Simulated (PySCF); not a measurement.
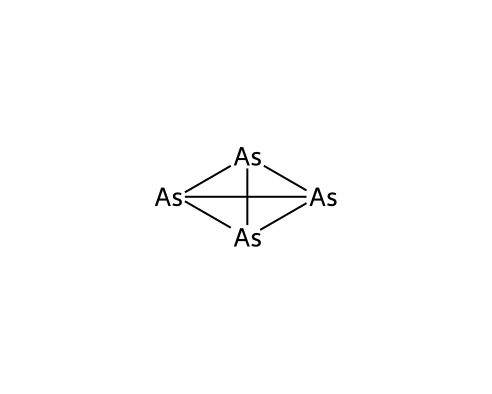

The drawing above gives the connectivity. Computed geometry: PBE0-D3(BJ)/def2-SVP optimisation. No frequency run is at hand to confirm it as a minimum.

Describe the 3D structure.

The molecule is As4. As SMILES it reads `[As]12[As]3[As]1[As]23`. The point group is Td. Coordination: 4 As trigonal pyramidal.

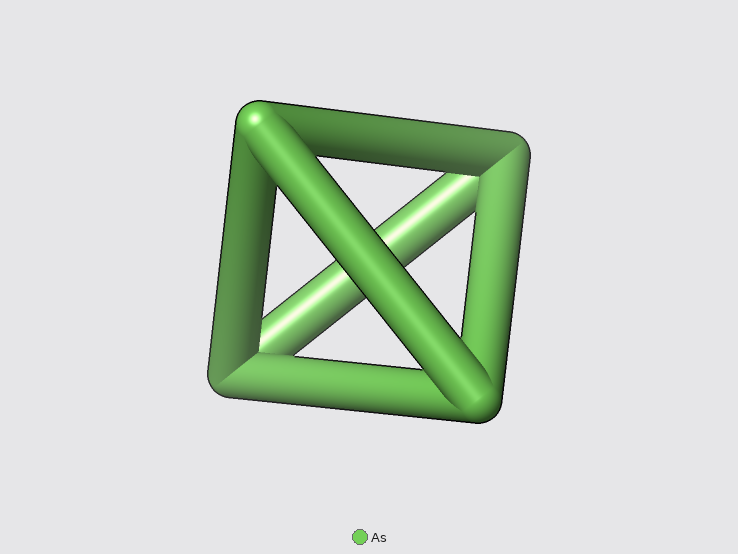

The PBE0-D3(BJ)/def2-SVP geometry optimisation behind this (4 atoms in its input) took 57 s of wall time on one thread of Arm Neoverse V1, with a peak memory of 0.62 GiB. The host was shared with other jobs.
